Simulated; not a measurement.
System: C$_{2}$H$_{6}$GaNa (SMILES [CH3][Ga]([CH3])[Na]).

Input

```
basis:
  gaussian:
    orbitals: def2-TZVPD
crystal:
  periodic: [false, false, false]
  atoms:
    - symbol: C
      position_ang: [-2.105893, -4.096729, 0.274208]
    - symbol: C
      position_ang: [-1.816555, -1.102495, -1.075472]
    - symbol: Ga
      position_ang: [-1.880178, -2.120074, 0.680560]
    - symbol: Na
      position_ang: [-1.694389, -0.972682, 3.258787]
    - symbol: H
      position_ang: [-1.160499, -4.475324, -0.141331]
    - symbol: H
      position_ang: [-2.880560, -4.243236, -0.490617]
    - symbol: H
      position_ang: [-2.356766, -4.699084, 1.152634]
    - symbol: H
      position_ang: [-2.834431, -1.068589, -1.491133]
    - symbol: H
      position_ang: [-1.458934, -0.073474, -0.971781]
    - symbol: H
      position_ang: [-1.183637, -1.628271, -1.802889]
hamiltonian:
  xc: {name: PBE0}
output:
  forces: true
  orbitals: {seedname: orbitals}
```

Launched as:

```sh
dft run input.yaml --threads 1 --pin off --max-ram 2610MiB --events-out events.jsonl --progress --plain --runs-dir runs
```

Geometry: B3LYP/6-31G*.

All numbers below come from an electronic-structure code, isolated molecule in a Gaussian basis; Kohn-Sham density functional theory, functional PBE0.

> Predict the electron density and electron localisation function between the atoms.

C–Ga (2.03 Å): ρ at the midpoint is about 0.7 e/Å³; the ELF peaks at about 0.90 in the valence shell of C, 0.7 Å from its nucleus, and is about 0.55 at the midpoint.
Na–Ga (2.83 Å): ρ is about 0.2 e/Å³ halfway; the ELF peaks at about 0.85 in the valence shell of Ga, 1.3 Å from its nucleus, and is about 0.85 at the midpoint.
C–H (1.09 Å): the density is about 1.9 e/Å³ at the midpoint; the ELF climbs to about 1 towards the hydrogen, as it does in any bond to H (an ordinary covalent bond to hydrogen).

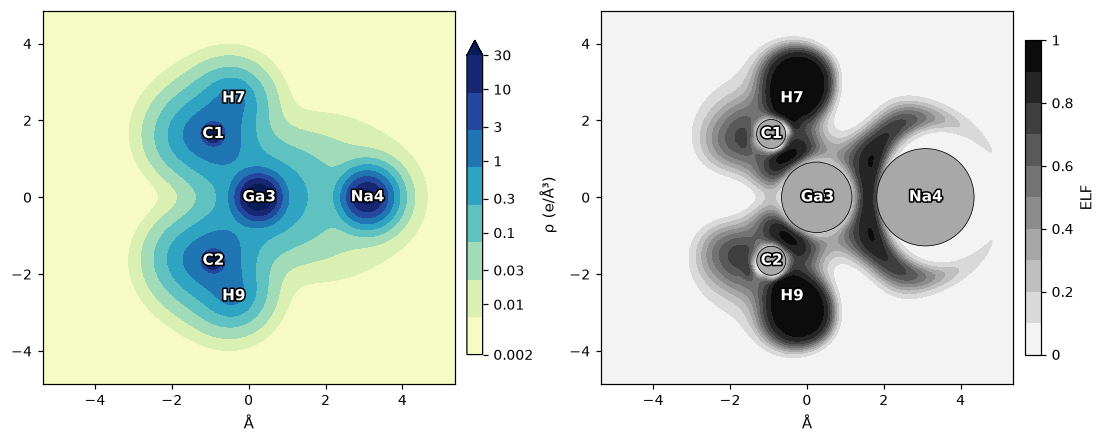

Computed electron density and electron localisation function on the plane of atoms C2, Ga3 and Na4, in this order. Grey discs cover the atomic cores in the ELF map. 

The run behind this (10 atoms in its input) took 17 s on one thread of Arm Neoverse V1. The host was shared with other jobs. The program was a development build.
